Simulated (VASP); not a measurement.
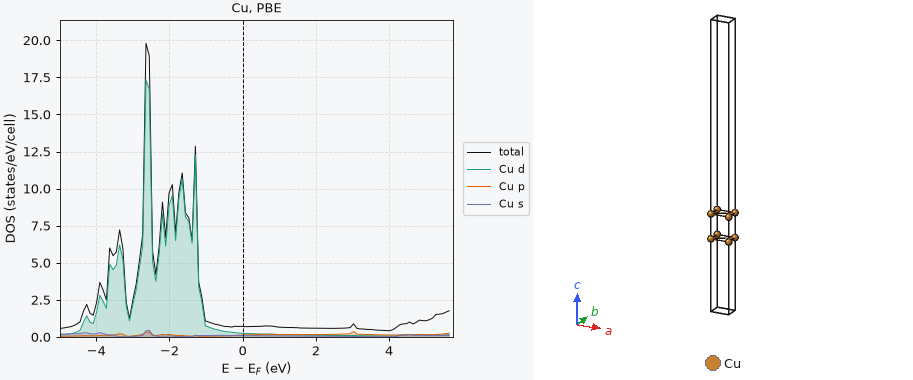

Write a caption that states what the plot shows.

Density of states of Cu (sheet), 2 atoms in the cell, beside the structure. Method: PBE, VASP PAW PBE potentials, release 64 (Cu), no spin polarisation, no spin-orbit coupling, 24×24×1 k mesh in the self-consistent step, 520 eV cutoff, Gaussian smearing of 0.1 eV (VASP 6.6.1). Energies are counted from the Fermi level. The partial curves are projected inside the PAW spheres; the rest of the total lies in parts that aren't drawn and between the spheres.

It is a metal. The density of states at the Fermi level is about 0.71 per eV and cell (mean within 0.25 eV), or 0.35 per atom. By projected weight, the states within 0.3 eV of the Fermi level are Cu d (54 %), Cu p (26 %) and Cu s (20 %). The tallest peak in the window is at −2.6 eV; by projected weight it is Cu d almost alone (inside the spheres).

The density of states was taken on a 36×36×1 mesh with the tetrahedron method.

Time and hardware: the VASP run behind this (2 atoms in its input) took 5.8 min of wall time on one MPI rank of Intel Xeon Platinum 8488C (Sapphire Rapids). Command: `mpirun -np 1 vasp_std > vasp.out`. The host was shared with other jobs.
